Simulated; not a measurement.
# LiAgAs: one candidate structure, part 3 of 4

Aim: relax LiAgAs from this start, matlockite type (P4/nmm, No. 129), and see where it ends.

DFT PBE, scalar-relativistic, plane waves, PAW. The steps go on from the part before.

**4. Relaxing cell and atoms (candidate A)**

Input file input.yaml:

```yaml
crystal:
  lattice:
    - [3.7615007057, 0.0, 0.0]
    - [0.0, 3.7615007057, 0.0]
    - [0.0, 0.0, 7.7287821313]
  atoms:
    - { symbol: Li, position: [0.5, 0.0, 0.2447004179] }
    - { symbol: Li, position: [0.0, 0.5, 0.7552995821] }
    - { symbol: Ag, position: [0.5, 0.0, 0.5779734303] }
    - { symbol: Ag, position: [0.0, 0.5, 0.4220265697] }
    - { symbol: As, position: [0.0, 0.0, 0.0] }
    - { symbol: As, position: [0.5, 0.5, 0.0] }
basis:
  ecutwfc: 420
kpoints:
  mp_grid: { grid: [10, 10, 6] }
hamiltonian:
  xc: pbe
scf:
  occupations: { method: gaussian, width: 0.1 }
output:
  forces: true
  stress: true
  eigenvalues: true
  write_density: true
  write_potential: true
  elf: true
  volumetric_format: npy
relax:
  adjacent_minimum: "off"
  f_tol: 0.01
  max_steps: 80
  cell: { stress_tol: 0.05 }
```

On the command line:

```bash
> dft run input.yaml --threads 1 --pin off --max-ram 2560MiB --backend cpu --events-out ev --progress --plain --runs-dir out
```

Standard output:

```text
Warning: RAYON_NUM_THREADS=1 ignored (pool sized by the plan → 1); use --threads N
Engine: dft, x86_64-unknown-linux-gnu
Pseudopotentials: kind: paw
Pseudopotential: Li, paw, valence charge 3, recommended cutoff 420 eV (normal), Li.paw
Pseudopotential: Ag, paw, valence charge 19, recommended cutoff 420 eV (normal), Ag.paw
Pseudopotential: As, paw, valence charge 15, recommended cutoff 420 eV (normal), As.paw
Functional definition: PBE
  parameter kappa = 0.804
  parameter beta = 0.06672455060314922
  exchange = pbe_x(kappa = kappa, mu = beta*pi^2/3)
  correlation = pbe_c(beta = beta)
Crystal: 6 atoms, lattice volume = 109.354 Å³
Basis set: ecut = 420 eV, 2121 PW (Γ), exchange–correlation on 54×54×108 points (8 copies of the dense FFT grid, shifted against one another)
Bands: 45, of which v1, the nominal top of the filled ones, is band 37 counted from 1 (36 counted from 0)
Symmetry: 16 space group operations
Space group: P4/nmm (ITA 129), of the structure as read, at distance tolerance 4.8e-5 Å
k-points: 84 of 600
Non-local potential: Li, projectors of the file, l = 0: 3, l = 1: 2, l = 2: 1
Non-local potential: Ag, projectors of the file, l = 0: 3, l = 1: 2, l = 2: 2, l = 3: 1
Non-local potential: As, projectors of the file, l = 0: 2, l = 1: 2, l = 2: 3, l = 3: 1
PAW form: soft (Blöchl's): semilocal exchange-correlation on the pseudo side does not see the compensation charge
PAW one-centre angular grid: Li, 110 points (default); XC on 64 Gauss nodes
PAW one-centre angular grid: Ag, 590 points (default); XC on 64 Gauss nodes
PAW one-centre angular grid: As, 590 points (default); XC on 64 Gauss nodes
Initial density: superposition of atomic densities (neutral atoms: chi_scale 0, normalization atom), corrected by the library's trained network
Initial wavefunctions: pseudopotential atomic-orbital guess
Functional: x = pbe(κ = 0.804, μ = 0.2195149727645171), c = pbe(β = 0.06672455060314922)
SCF iter   1: F=—  HF=-25303.381307 eV  |F-HF|=—  |Δ(HF+E_count)|=         —  Δρ=2.13e-3  dr2=1.24e-2  ethr=1.77e-3  ⟨swp⟩=6.5  Hψ=13359  notcnv=0  defer=19
preconditioner: auto → Kerker (q_TF=auto, 2.556 Å⁻¹)  [metal: Δε(μ)=0.015 eV  Ē_g=8.496 eV  σ=0.100 eV  W_gap=0.09  n_scr=38 (ndim 8)  ℏωp=20.7 eV  f_vac=0.000  D(μ)=1.51/eV (n_scr^D=2)]
SCF iter   2: F=—  HF=-25303.381273 eV  |F-HF|=—  |Δ(HF+E_count)|=   3.41e-5  Δρ=1.35e-3  dr2=6.73e-3  ethr=1.68e-5  ⟨swp⟩=1.8  Hψ=4845  notcnv=0  defer=25
SCF iter   3: F=—  HF=-25303.380433 eV  |F-HF|=—  |Δ(HF+E_count)|=   8.40e-4  Δρ=4.20e-4  dr2=4.00e-4  ethr=9.09e-6  ⟨swp⟩=1.8  Hψ=3698  notcnv=0  defer=25
SCF iter   4: F=—  HF=-25303.380390 eV  |F-HF|=—  |Δ(HF+E_count)|=   4.27e-5  Δρ=2.13e-4  dr2=1.12e-4  ethr=5.41e-7  ⟨swp⟩=2.0  Hψ=4468  notcnv=0  defer=25
SCF iter   5: F=—  HF=-25303.380374 eV  |F-HF|=—  |Δ(HF+E_count)|=   1.59e-5  Δρ=6.08e-5  dr2=4.53e-6  ethr=1.52e-7  ⟨swp⟩=2.5  Hψ=4737  notcnv=0  defer=25
SCF iter   6: F=—  HF=-25303.380397 eV  |F-HF|=—  |Δ(HF+E_count)|=   2.26e-5  Δρ=2.23e-5  dr2=1.18e-6  ethr=6.12e-9  ⟨swp⟩=2.0  Hψ=5998  notcnv=0  defer=25
SCF iter   7: F=—  HF=-25303.380396 eV  |F-HF|=—  |Δ(HF+E_count)|=   9.76e-8  Δρ=1.17e-5  dr2=2.58e-7  ethr=1.59e-9  ⟨swp⟩=2.0  Hψ=5657  notcnv=0  defer=25
SCF iter   8: F=-25303.380396 eV  HF=-25303.380396 eV  |F-HF|=1.30e-9  |Δ(HF+E_count)|=   5.53e-8  Δρ=4.27e-6  dr2=2.58e-8  ethr=1.35e-10  ⟨swp⟩=11.5  Hψ=24260  notcnv=0
SCF 1 converged in 8 iterations: F = -25303.380396 eV  dr2 = 2.58e-8
relax step   1: F+E_penalty+E_count = -25303.38039644 eV  Δ(F+E_penalty+E_count) = +0.000e0 eV  max|allowed force component| = 4.648e-2 eV/Å  Δτ_max = 0.0000 Å  P = +0.463 GPa  Ω = 109.354 Å³  (8 SCF iters, dr2 threshold 1.00e-7 eV, accepted)
Crystal: 6 atoms, lattice volume = 110.776 Å³
Basis set: ecut = 420 eV, 2131 PW (Γ), exchange–correlation on 54×54×108 points (8 copies of the dense FFT grid, shifted against one another)
Initial density: handed on by an earlier stage of this run
Initial wavefunctions: those handed on with the density
iter 1 solved again at ethr=5.29e-6 eV; its pass at ethr=3.10e-3 eV (dr2=3.91e-3 eV) is discarded
SCF iter   1: F=—  HF=-25303.391878 eV  |F-HF|=—  |Δ(HF+E_count)|=         —  Δρ=1.04e-3  dr2=4.03e-3  ethr=5.29e-6  ⟨swp⟩=1.7  Hψ=16394  notcnv=0
preconditioner: auto → Kerker (q_TF=auto, 2.551 Å⁻¹)  [metal: Δε(μ)=0.055 eV  Ē_g=8.465 eV  σ=0.100 eV  W_gap=0.29  n_scr=38 (ndim 8)  ℏωp=20.6 eV  f_vac=0.000  D(μ)=1.26/eV (n_scr^D=2)]
SCF iter   2: F=—  HF=-25303.391348 eV  |F-HF|=—  |Δ(HF+E_count)|=   5.30e-4  Δρ=6.71e-4  dr2=1.98e-3  ethr=5.29e-6  ⟨swp⟩=1.0  Hψ=3780  notcnv=0
SCF iter   3: F=—  HF=-25303.390923 eV  |F-HF|=—  |Δ(HF+E_count)|=   4.25e-4  Δρ=2.97e-4  dr2=3.61e-4  ethr=2.68e-6  ⟨swp⟩=1.5  Hψ=3829  notcnv=0
SCF iter   4: F=—  HF=-25303.390844 eV  |F-HF|=—  |Δ(HF+E_count)|=   7.96e-5  Δρ=1.23e-4  dr2=3.07e-5  ethr=4.88e-7  ⟨swp⟩=2.0  Hψ=4833  notcnv=0
SCF iter   5: F=—  HF=-25303.390840 eV  |F-HF|=—  |Δ(HF+E_count)|=   3.42e-6  Δρ=3.81e-5  dr2=2.60e-6  ethr=4.15e-8  ⟨swp⟩=2.0  Hψ=5876  notcnv=0
SCF iter   6: F=-25303.390839 eV  HF=-25303.390840 eV  |F-HF|=2.93e-7  |Δ(HF+E_count)|=   5.92e-7  Δρ=1.71e-5  dr2=3.71e-7  ethr=8.11e-10  ⟨swp⟩=10.2  Hψ=30447  notcnv=0
SCF 2 converged in 6 iterations: F = -25303.390839 eV  dr2 = 3.71e-7
relax step   2: F+E_penalty+E_count = -25303.39083934 eV  Δ(F+E_penalty+E_count) = -1.044e-2 eV  max|allowed force component| = 1.513e-2 eV/Å  Δτ_max = 0.0142 Å  P = +0.044 GPa  Ω = 110.776 Å³  energy of the carried Pulay correction = -2.857e-4 eV  (6 SCF iters, dr2 threshold 6.00e-7 eV, accepted)
Crystal: 6 atoms, lattice volume = 111.922 Å³
Basis set: ecut = 420 eV, 2179 PW (Γ), exchange–correlation on 54×54×108 points (8 copies of the dense FFT grid, shifted against one another)
iter 1 solved again at ethr=6.68e-6 eV; its pass at ethr=3.10e-3 eV (dr2=4.94e-3 eV) is discarded
SCF iter   1: F=—  HF=-25303.394835 eV  |F-HF|=—  |Δ(HF+E_count)|=         —  Δρ=1.44e-3  dr2=4.94e-3  ethr=6.68e-6  ⟨swp⟩=1.3  Hψ=16913  notcnv=0
preconditioner: auto → Kerker (q_TF=auto, 2.547 Å⁻¹)  [metal: Δε(μ)=0.032 eV  Ē_g=8.429 eV  σ=0.100 eV  W_gap=0.18  n_scr=38 (ndim 8)  ℏωp=20.5 eV  f_vac=0.000  D(μ)=1.23/eV (n_scr^D=2)]
SCF iter   2: F=—  HF=-25303.394318 eV  |F-HF|=—  |Δ(HF+E_count)|=   5.17e-4  Δρ=8.10e-4  dr2=2.38e-3  ethr=6.67e-6  ⟨swp⟩=1.0  Hψ=3780  notcnv=0
SCF iter   3: F=—  HF=-25303.393937 eV  |F-HF|=—  |Δ(HF+E_count)|=   3.82e-4  Δρ=2.10e-4  dr2=2.48e-4  ethr=3.22e-6  ⟨swp⟩=2.6  Hψ=5767  notcnv=0
SCF iter   4: F=—  HF=-25303.393866 eV  |F-HF|=—  |Δ(HF+E_count)|=   7.09e-5  Δρ=1.60e-4  dr2=5.74e-5  ethr=3.36e-7  ⟨swp⟩=2.0  Hψ=5949  notcnv=0
SCF iter   5: F=—  HF=-25303.393855 eV  |F-HF|=—  |Δ(HF+E_count)|=   1.09e-5  Δρ=4.29e-5  dr2=5.01e-6  ethr=7.76e-8  ⟨swp⟩=2.0  Hψ=4801  notcnv=0
SCF iter   6: F=—  HF=-25303.393855 eV  |F-HF|=—  |Δ(HF+E_count)|=   2.71e-7  Δρ=1.73e-5  dr2=4.14e-7  ethr=6.77e-9  ⟨swp⟩=2.0  Hψ=5067  notcnv=0
SCF iter   7: F=-25303.393855 eV  HF=-25303.393855 eV  |F-HF|=1.70e-8  |Δ(HF+E_count)|=   4.55e-8  Δρ=4.93e-6  dr2=4.34e-8  ethr=5.24e-10  ⟨swp⟩=8.5  Hψ=22839  notcnv=0
SCF 3 converged in 7 iterations: F = -25303.393855 eV  dr2 = 4.34e-8
relax step   3: F+E_penalty+E_count = -25303.39385457 eV  Δ(F+E_penalty+E_count) = -3.015e-3 eV  max|allowed force component| = 1.480e-2 eV/Å  Δτ_max = 0.0267 Å  P = +0.023 GPa  Ω = 111.922 Å³  energy of the carried Pulay correction = -5.133e-4 eV  (7 SCF iters, dr2 threshold 3.88e-7 eV, accepted)
Crystal: 6 atoms, lattice volume = 112.425 Å³
Basis set: ecut = 420 eV, 2187 PW (Γ), exchange–correlation on 54×54×108 points (8 copies of the dense FFT grid, shifted against one another)
iter 1 solved again at ethr=1.31e-6 eV; its pass at ethr=3.10e-3 eV (dr2=9.72e-4 eV) is discarded
SCF iter   1: F=—  HF=-25303.394100 eV  |F-HF|=—  |Δ(HF+E_count)|=         —  Δρ=6.83e-4  dr2=9.24e-4  ethr=1.31e-6  ⟨swp⟩=2.0  Hψ=16494  notcnv=0
preconditioner: auto → Kerker (q_TF=auto, 2.545 Å⁻¹)  [metal: Δε(μ)=0.099 eV  Ē_g=8.427 eV  σ=0.100 eV  W_gap=0.49  n_scr=38 (ndim 8)  ℏωp=20.4 eV  f_vac=0.000  D(μ)=1.22/eV (n_scr^D=2)]
SCF iter   2: F=—  HF=-25303.394023 eV  |F-HF|=—  |Δ(HF+E_count)|=   7.65e-5  Δρ=3.61e-4  dr2=4.41e-4  ethr=1.25e-6  ⟨swp⟩=1.0  Hψ=3780  notcnv=0
SCF iter   3: F=—  HF=-25303.393961 eV  |F-HF|=—  |Δ(HF+E_count)|=   6.20e-5  Δρ=9.07e-5  dr2=4.96e-5  ethr=5.96e-7  ⟨swp⟩=1.4  Hψ=3825  notcnv=0
SCF iter   4: F=—  HF=-25303.393962 eV  |F-HF|=—  |Δ(HF+E_count)|=   1.24e-6  Δρ=5.92e-5  dr2=8.86e-6  ethr=6.71e-8  ⟨swp⟩=2.0  Hψ=5863  notcnv=0
SCF iter   5: F=—  HF=-25303.393957 eV  |F-HF|=—  |Δ(HF+E_count)|=   4.85e-6  Δρ=2.52e-5  dr2=1.38e-6  ethr=1.20e-8  ⟨swp⟩=2.0  Hψ=5711  notcnv=0
SCF iter   6: F=—  HF=-25303.393957 eV  |F-HF|=—  |Δ(HF+E_count)|=   1.72e-7  Δρ=1.07e-5  dr2=1.33e-7  ethr=1.86e-9  ⟨swp⟩=2.0  Hψ=5207  notcnv=0
SCF iter   7: F=—  HF=-25303.393957 eV  |F-HF|=—  |Δ(HF+E_count)|=   1.20e-9  Δρ=4.09e-6  dr2=2.50e-8  ethr=1.80e-10  ⟨swp⟩=2.1  Hψ=6600  notcnv=0
SCF iter   8: F=-25303.393957 eV  HF=-25303.393957 eV  |F-HF|=8.22e-10  |Δ(HF+E_count)|=   2.59e-9  Δρ=1.22e-6  dr2=3.20e-9  ethr=1.85e-11  ⟨swp⟩=6.4  Hψ=18807  notcnv=0
SCF 4 converged in 8 iterations: F = -25303.393957 eV  dr2 = 3.20e-9
relax step   4: F+E_penalty+E_count = -25303.39395722 eV  Δ(F+E_penalty+E_count) = -1.027e-4 eV  max|allowed force component| = 6.652e-3 eV/Å  Δτ_max = 0.0148 Å  P = -0.019 GPa  Ω = 112.425 Å³  energy of the carried Pulay correction = -6.124e-4 eV  (8 SCF iters, dr2 threshold 1.37e-8 eV, accepted)
Initial wavefunctions: pseudopotential atomic-orbital guess (no wavefunctions were taken with the density)
iter 1 solved again at ethr=4.53e-8 eV; its pass at ethr=3.10e-3 eV (dr2=3.35e-5 eV) is discarded
SCF iter   1: F=—  HF=-25303.394462 eV  |F-HF|=—  |Δ(HF+E_count)|=         —  Δρ=9.74e-5  dr2=9.18e-7  ethr=4.53e-8  ⟨swp⟩=3.0  Hψ=22276  notcnv=0
preconditioner: auto → Kerker (q_TF=auto, 2.545 Å⁻¹)  [metal: Δε(μ)=0.102 eV  Ē_g=8.431 eV  σ=0.100 eV  W_gap=0.48  n_scr=38 (ndim 8)  ℏωp=20.4 eV  f_vac=0.000  D(μ)=1.23/eV (n_scr^D=2)]
SCF iter   2: F=—  HF=-25303.394529 eV  |F-HF|=—  |Δ(HF+E_count)|=   6.69e-5  Δρ=4.91e-5  dr2=2.38e-7  ethr=1.24e-9  ⟨swp⟩=2.0  Hψ=6474  notcnv=0
SCF iter   3: F=—  HF=-25303.394545 eV  |F-HF|=—  |Δ(HF+E_count)|=   1.62e-5  Δρ=1.11e-5  dr2=1.45e-8  ethr=3.21e-10  ⟨swp⟩=2.2  Hψ=5299  notcnv=0
SCF iter   4: F=—  HF=-25303.394546 eV  |F-HF|=—  |Δ(HF+E_count)|=   7.54e-7  Δρ=1.12e-6  dr2=1.02e-9  ethr=1.96e-11  ⟨swp⟩=2.0  Hψ=6854  notcnv=0
SCF iter   5: F=—  HF=-25303.394546 eV  |F-HF|=—  |Δ(HF+E_count)|=   2.58e-9  Δρ=4.30e-7  dr2=2.35e-10  ethr=1.38e-12  ⟨swp⟩=2.4  Hψ=6603  notcnv=0
SCF iter   6: F=-25303.394546 eV  HF=-25303.394546 eV  |F-HF|=3.64e-12  |Δ(HF+E_count)|=  2.36e-10  Δρ=1.57e-7  dr2=5.98e-11  ethr=1.00e-12  ⟨swp⟩=5.3  Hψ=15170  notcnv=0
SCF 5 converged in 6 iterations: F = -25303.394546 eV  dr2 = 5.98e-11
relax step   5: F+E_penalty+E_count = -25303.39454607 eV  Δ(F+E_penalty+E_count) = -5.888e-4 eV  max|allowed force component| = 6.629e-3 eV/Å  Δτ_max = 0.0000 Å  P = -0.021 GPa  Ω = 112.425 Å³  stress off target by 3.53e-2 GPa  SCF on the basis re-selected at this cell (its energy is not comparable with the rows above)  (6 SCF iters)
basis re-selected at this cell: Δ(F+E_penalty+E_count) = -5.888e-4 eV, ΔP = -0.002 GPa vs the last step (what re-selecting the basis moved, of the pressure what is left beyond the Pulay correction that the steps carried, after the strain that the cell walked since its last selection, with what the two solves' SCF thresholds leave and, on support functions, any second-order correction that the steps lacked; it is no measure of the basis error at this ecutwfc). This SCF's stress stands 3.53e-2 GPa from its target on what of the cell is left free (relax.cell.stress_tol is 5.00e-2 GPa) and its largest allowed force component is 6.63e-3 eV/Å (relax.f_tol is 1.00e-2 eV/Å): within both
SCF converged after 6 iterations
Free energy (F): -25303.394546 eV
Harris-Foulkes:  -25303.394546 eV  (|F-HF|=3.64e-12)
Internal energy: -25303.388373 eV  (E = F + TS)
E sigma→0 (E₀):  -25303.391459 eV
Entropy (-TS):   -0.006173 eV (-1.029 meV/atom)
Fermi energy:    9.611108 eV
--- Per-component energies (eV) ---
  E_band       = -1377.705204
  E_kinetic    = 1304.417061
  E_local      = -9930.989338  (includes V_loc(G=0)·N_el)
  E_nonlocal   = -1247.117343
  E_hartree    = 4768.103282
  E_xc         = -548.957592
  E_vxc        = -654.823665  (∫ρ·V_xc dr)
  E_paw        = -11516.783158  (= ΣΔE_a)
  E_vpaw       = -385.399065  (= ΣTr[D̂ρ^β])
  E_aug_tail   = 0.000674  (compensation charges beyond the density's cutoff)
  E_ewald      = -8132.061959
  E_smearing   = -0.006173  (= −TS)
  E_closure    = 0.000000  (closes the sum)
  Σ components = -25303.394546   (vs F -25303.394546, Δ=0.00e0)
--- Forces (eV/Å), atoms counted from 1 ---
  atom   1  Li     0.00000000     0.00000000    -0.00544763
  atom   2  Li     0.00000000     0.00000000     0.00544763
  atom   3  Ag     0.00000000     0.00000000     0.00662866
  atom   4  Ag     0.00000000     0.00000000    -0.00662866
  atom   5  As     0.00000000     0.00000000    -0.00000000
  atom   6  As     0.00000000     0.00000000    -0.00000000
  max |Σ_I F_I| component: 8.67e-19 eV/Å
--- Stress (GPa, compression-positive) ---
       -0.035262       0.000000       0.000000
        0.000000      -0.035262       0.000000
        0.000000       0.000000       0.007277
  P = ⅓ Tr σ = -0.0211 GPa (-0.211 kbar)
--- Band table (eV; the first three rows and the last of 84) ---
  k-point 0: bands = ["-82.2305", "-82.2193", "-45.7374", "-45.7245", "-45.7245", "-45.7226", "-45.6626", "-45.6626", "-36.6029", "-36.6027", "-26.3313", "-26.2799", "-26.2054", "-26.1723", "-26.1723", "-26.1638", "-26.1563", "-26.1389", "-26.1389", "-26.0988", "-4.3510", "3.1867", "4.1311", "4.3811", "4.6748", "4.7509", "4.8871", "5.3530", "5.3530", "5.5650", "5.5650", "5.6968", "6.0098", "6.1509", "6.1509", "6.4841", "10.3417", "11.4495", "12.9070", "13.0574", "14.5875", "14.5875", "14.7754", "14.7754", "15.8187"]
  k-point 1: bands = ["-82.2305", "-82.2193", "-45.7374", "-45.7245", "-45.7245", "-45.7226", "-45.6626", "-45.6626", "-36.6029", "-36.6027", "-26.3313", "-26.2799", "-26.2054", "-26.1723", "-26.1723", "-26.1638", "-26.1563", "-26.1390", "-26.1390", "-26.0988", "-4.3508", "3.1882", "3.9994", "4.3771", "4.7509", "4.7792", "4.8901", "5.3565", "5.3565", "5.5508", "5.5508", "5.8404", "6.0126", "6.1654", "6.1654", "6.4841", "9.8654", "11.4516", "12.8015", "13.8009", "14.2242", "14.2242", "15.0334", "15.0334", "16.1086"]
  k-point 2: bands = ["-82.2305", "-82.2193", "-45.7374", "-45.7245", "-45.7245", "-45.7226", "-45.6626", "-45.6626", "-36.6029", "-36.6028", "-26.3313", "-26.2799", "-26.2054", "-26.1723", "-26.1723", "-26.1638", "-26.1563", "-26.1390", "-26.1390", "-26.0988", "-4.3505", "3.1913", "3.8267", "4.3692", "4.7509", "4.8629", "4.9145", "5.3649", "5.3649", "5.5226", "5.5226", "6.0182", "6.1928", "6.1928", "6.2033", "6.4841", "9.0789", "11.4557", "12.7837", "13.9061", "13.9061", "15.1181", "15.1451", "15.1451", "16.8666"]
  k-point 83: bands = ["-82.2247", "-82.2247", "-45.7341", "-45.7341", "-45.7297", "-45.7297", "-45.6581", "-45.6581", "-36.6018", "-36.6018", "-26.2646", "-26.2646", "-26.2380", "-26.2380", "-26.1766", "-26.1766", "-26.1358", "-26.1358", "-26.1114", "-26.1114", "-0.7598", "-0.7598", "3.2684", "3.2684", "4.7453", "4.7453", "5.1059", "5.1059", "5.3010", "5.3010", "5.5129", "5.5129", "5.8649", "5.8649", "7.6383", "7.6383", "11.0440", "11.0440", "11.2059", "11.2059", "13.4319", "13.4319", "13.8429", "13.8429", "15.2224"]
--- Relaxed structure (4 steps of the walk, 4 accepted, 1 SCFs on fresh bases) ---
  F+E_penalty+E_count = -25303.39454607 eV   max|allowed force component| = 6.629e-3 eV/Å   (the final SCF, on the basis selected at the relaxed cell)
  cell:  # Å, volume = 112.4247 Å³
    - [3.748177414888503, 0.0, 0.0]
    - [0.0, 3.748177414888503, 0.0]
    - [0.0, 0.0, 8.002421239453728]
  atoms:
    - { symbol: Li, position: [0.5, -2.433385872966229e-36, 0.24424721371426067] }
    - { symbol: Li, position: [3.0333988279442025e-36, 0.5, 0.7557527862857393] }
    - { symbol: Ag, position: [0.5, 6.666810610866381e-37, 0.5723195175740757] }
    - { symbol: Ag, position: [-1.7667048118795904e-36, 0.5, 0.4276804824259245] }
    - { symbol: As, position: [-5.3667825417474364e-36, -2.9333966687812074e-36, -3.7408297247581646e-20] }
    - { symbol: As, position: [0.5, 0.5, -3.740829724758162e-20] }
```

It took 1.9 min on 1 thread of Intel Xeon at 2.70GHz, shared host; peak memory 0.63 GiB.

Relaxation path:

| step | energy from step 1 (eV/cell) | largest force component (eV/Å) | pressure (GPa) | volume (Å³) |
| --- | --- | --- | --- | --- |
| 1 | 0.0000 | 0.0465 | 0.46 | 109.35 |
| 2 | -0.0104 | 0.0151 | 0.04 | 110.78 |
| 3 | -0.0135 | 0.0148 | 0.02 | 111.92 |
| 4 | -0.0136 | 0.0067 | -0.02 | 112.42 |
| 5 | -0.0141 | 0.0066 | -0.02 | 112.42 |

Step 1 is the start. Step 5 repeats the geometry before it on a plane-wave basis chosen anew for that cell, so its energy need not be comparable with the rows above.

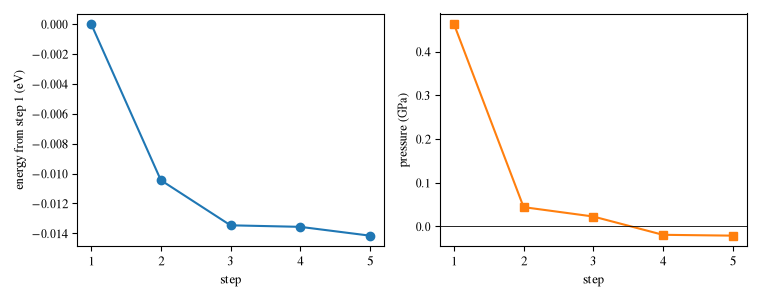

Energy and pressure along the relaxation.

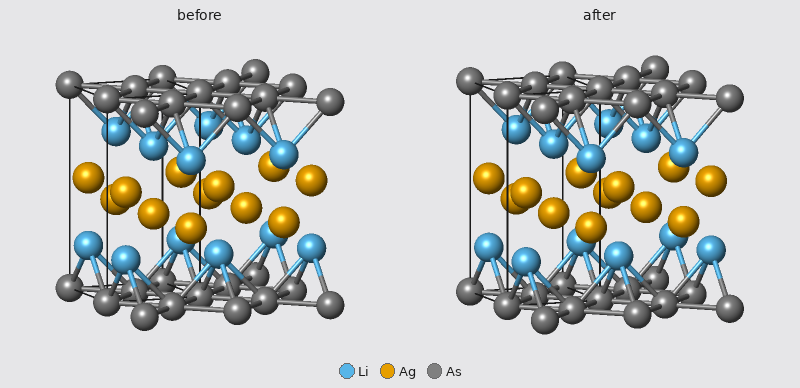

The structure before (left) and after (right) the relaxation, drawn at the same scale.

|  | before | after | change |
| --- | --- | --- | --- |
| a (Å) | 3.762 | 3.748 | -0.4 % |
| b (Å) | 3.762 | 3.748 | -0.4 % |
| c (Å) | 7.729 | 8.002 | +3.5 % |
| volume (Å³/atom) | 18.23 | 18.74 | +2.8 % |
| shortest distance (Å) | 2.576 | 2.625 | +1.9 % |
| space group (0.01 Å) | P4/nmm | P4/nmm | same |

Forces and stress were held to the start's 16 operations: a distortion of lower symmetry was not tested.

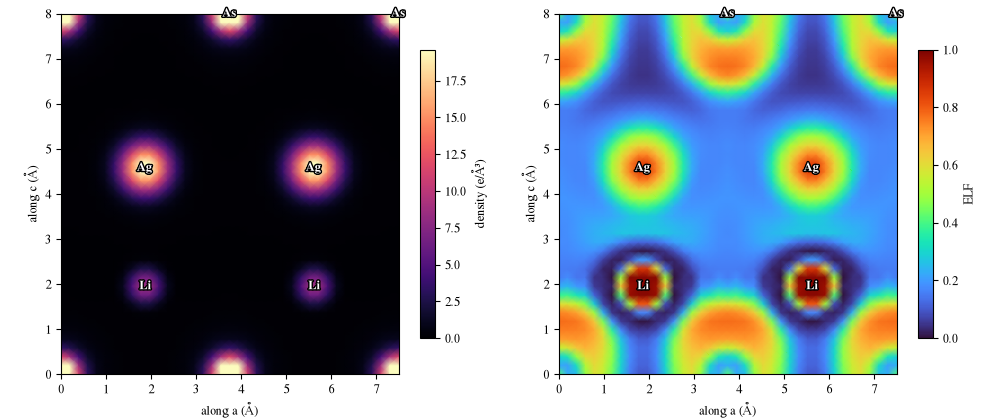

Density (left) and ELF (right) in a lattice plane of the grid's cell (edges 3.75 and 8.00 Å, at 0.000 of the third edge), which holds Li and Ag and As. Only atoms in the plane are labelled; the density scale stops at 19.61 e/Å³. Both are smooth fields of the valence electrons: close to the nuclei they are not physical.

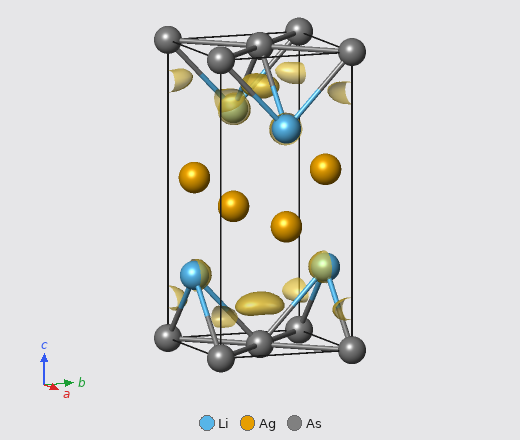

Surface of ELF = 0.72, drawn in one cell.

Maxima of ELF outside the ion cores: 0.78 beside As, off the lines to its neighbours, 1.2 Å from As.

(Continued in part 4 of 4.)
